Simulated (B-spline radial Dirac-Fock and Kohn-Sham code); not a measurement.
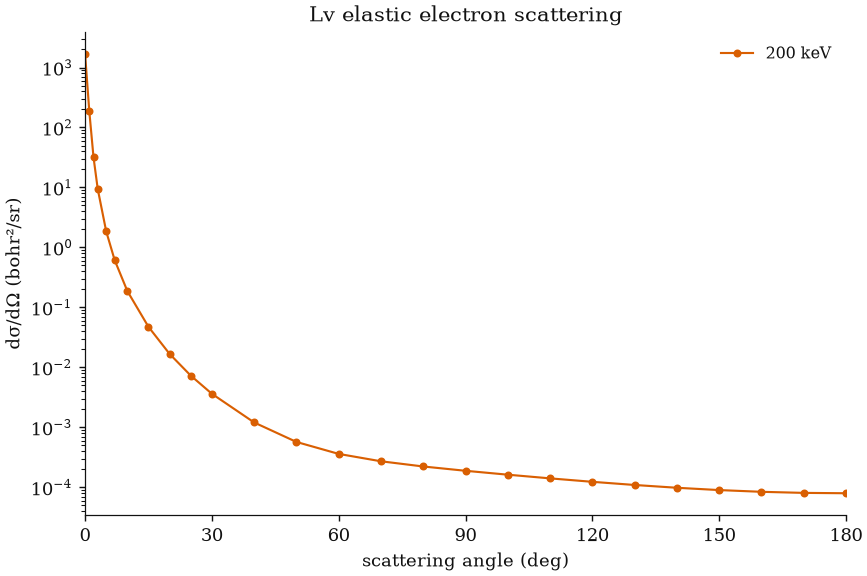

Differential cross section for elastic electron scattering against angle at 200 keV, computed at the marked angles. The figure is for the livermorium atom. Method: Dirac partial waves in the static Dirac–Fock field with Furness–McCarthy exchange, no polarisation or absorption (computed with a radial B-spline solver).

Question: What does this calculation give for the integrated and first transport cross sections at 200 keV, and for the share scattered backwards?

Answer: 0.904 and 0.00367 bohr²; 0.088 % goes into the backward hemisphere.
